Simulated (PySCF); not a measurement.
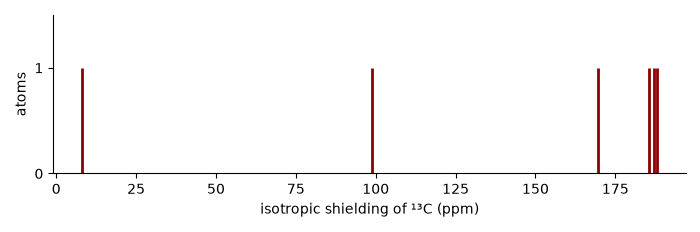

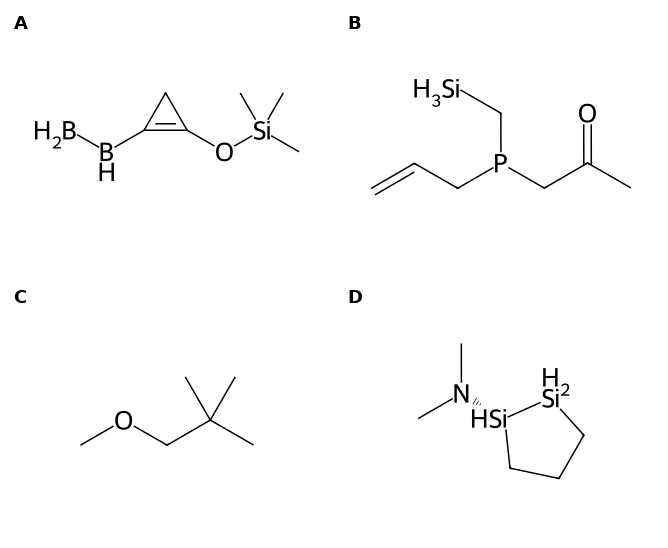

The sticks are computed shieldings of one of the molecules, for one fixed geometry (GFN2-xTB) with near-equal lines merged to their mean. Low shielding means a high chemical shift. Method: GIAO PBE0/pcSseg-1 NMR shielding, non-relativistic, gas phase (PySCF 2.14.0).

Which molecule gives this pattern?

Answer. A, `BBC1=C(O[Si](C)(C)C)C1`. Its 6 C atoms give lines at 8.0, 98.9, 169.5, 185.6, 187.1, 188.1 ppm.

The geometry is semi-empirical. Around B, Si such bond lengths and angles can be off by a tenth of an ångström or more and by several degrees, and values that hang on the shape move with them.

Timing: 4 timed runs behind this (PBE0/pcSseg-1 NMR shielding; inputs of 21 to 25 atoms) took 46 to 77 s of wall time each, on one thread of various AMD EPYC and Arm Neoverse processors. The hosts were shared, so the times are rough.
